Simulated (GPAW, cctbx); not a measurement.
# MgH₂: does the functional change the density? PBE, LDA and RPBE

MgH₂ in the tetragonal space group P4₂/mnm; a = 4.537 Å and c = 2.993 Å. The same cell was run with PBE, LDA and RPBE in GPAW, and the bars show how far three structure factors of the conventional cell lie from those by PBE. The geometry is the one relaxed with PBE. Core electrons are frozen as in free atoms.

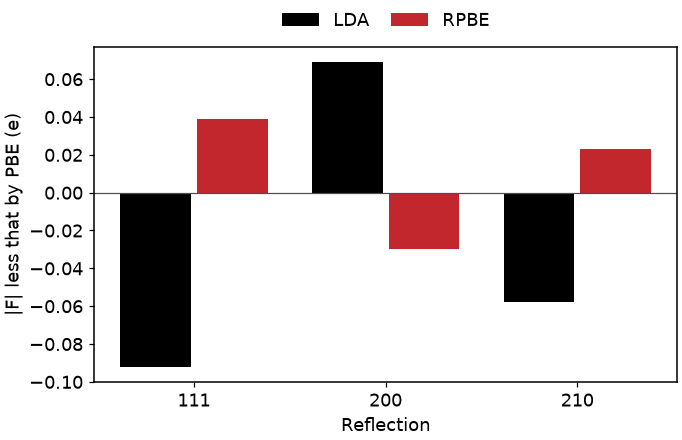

| functional | F(111) (e) | F(200) (e) | F(210) (e) |
| --- | --- | --- | --- |
| PBE | 2.092 | 15.022 | 1.238 |
| LDA | 2.000 | 15.091 | 1.180 |
| RPBE | 2.131 | 14.992 | 1.261 |

The largest difference is −0.092 e, by LDA on 111. For comparison, bonding itself changes |F| of 111 by 0.802 e with PBE, so the choice of functional is a small correction to it.

Values given without a source come from calculations.

Run times and hardware (MgH2), on shared hosts:

| program | run | level | atoms | k-mesh | cutoff | hardware | runs | wall time |
| --- | --- | --- | --- | --- | --- | --- | --- | --- |
| GPAW | SCF and density | PBE | 6 | 8×5×5 | 550 eV | 4 MPI ranks of Arm Neoverse V2 | 1 | 7.8 s |
| cctbx | structure factors | – | – | – | – | 1 thread of Arm Neoverse V2 | 3 | 0.26 to 0.71 s each |
| GPAW | SCF and density | LDA | 6 | 8×5×5 | 550 eV | 4 MPI ranks of Arm Neoverse V2 | 1 | 7.4 s |
| GPAW | SCF and density | RPBE | 6 | 8×5×5 | 550 eV | 4 MPI ranks of Arm Neoverse V2 | 1 | 8.7 s |

Each time is that of one step. Some steps read the files of earlier runs, which need not all be listed here.
